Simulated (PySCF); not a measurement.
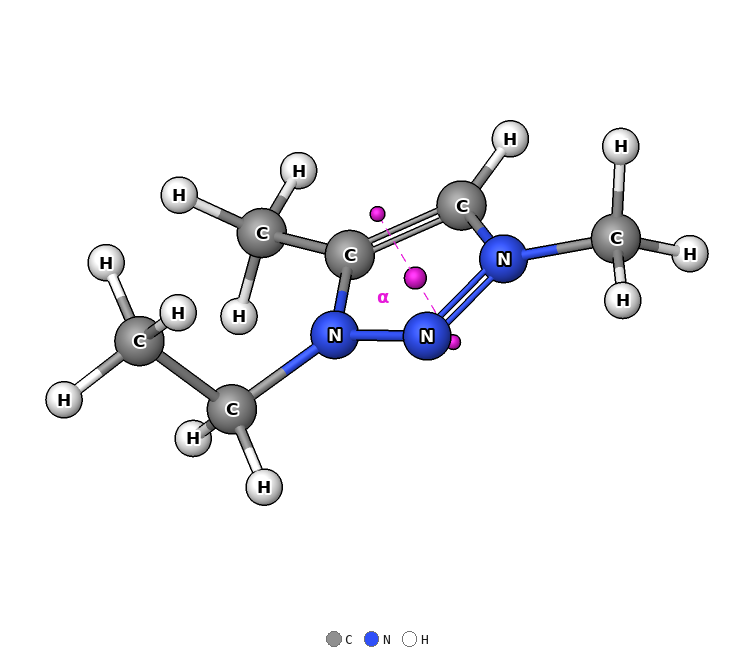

The small points mark where nucleus-independent chemical shifts (NICS) were computed: at the centre of each lettered ring and 1 Å above and below it. Charge +1, singlet. The geometry was computed by an optimisation with GFN2-xTB. No frequency run is at hand to confirm it as a minimum. Properties computed with GIAO PBE0/pcSseg-1 NMR shielding, non-relativistic, gas phase (PySCF 2.14.0).

Give NICS(0), NICS(1) and the out-of-plane component NICS(1)zz for each ring (means of the two sides).

```json
{"ring": "α", "members": "C2N3", "NICS(0)": "−13.3", "NICS(1)": "−12.1", "NICS(1)zz": "−29.0"}
```

Values in ppm.

### What do the values say about the ring currents?

Ring α: diatropic, as in an aromatic ring. NICS is one index among several.

Cost: the PBE0/pcSseg-1 NMR shielding run behind this (21 atoms in its input) needed 2.7 min (wall time) on one thread (processor not recorded).
